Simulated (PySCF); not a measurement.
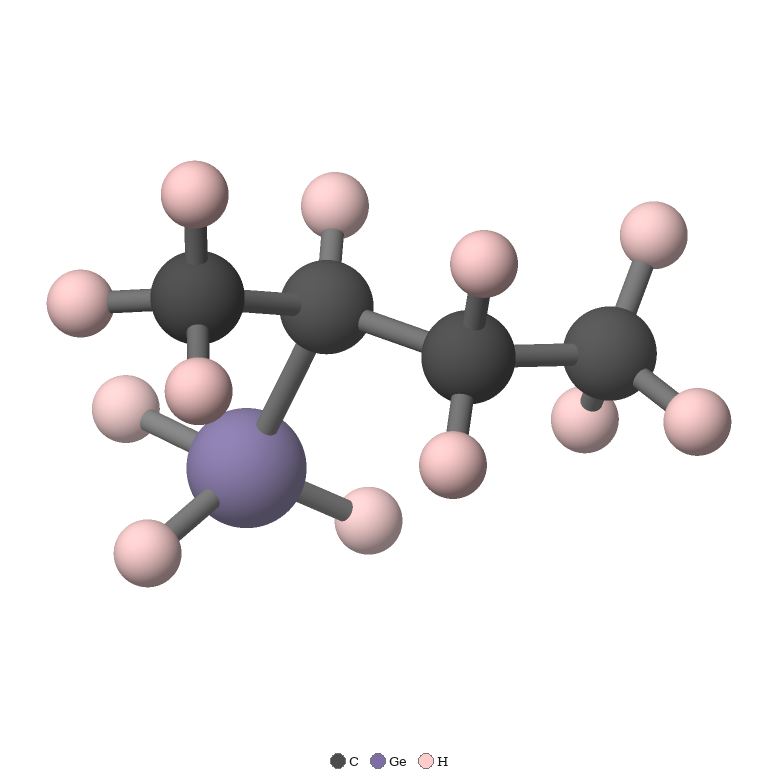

Geometry: a frame of a GFN2-xTB molecular-dynamics simulation, not a minimum. Properties computed with PBE0/pcSseg-1, gas phase (PySCF 2.14.0).

Estimate the HOMO–LUMO gap.

8.38 eV.

Give the HOMO energy (Kohn–Sham orbital) at this level.

−7.56 eV.

What is the dipole moment?

0.65 D.

Run time: the PBE0/pcSseg-1 NMR shielding run behind this (17 atoms in its input) needed 54 s on one thread (processor not recorded).
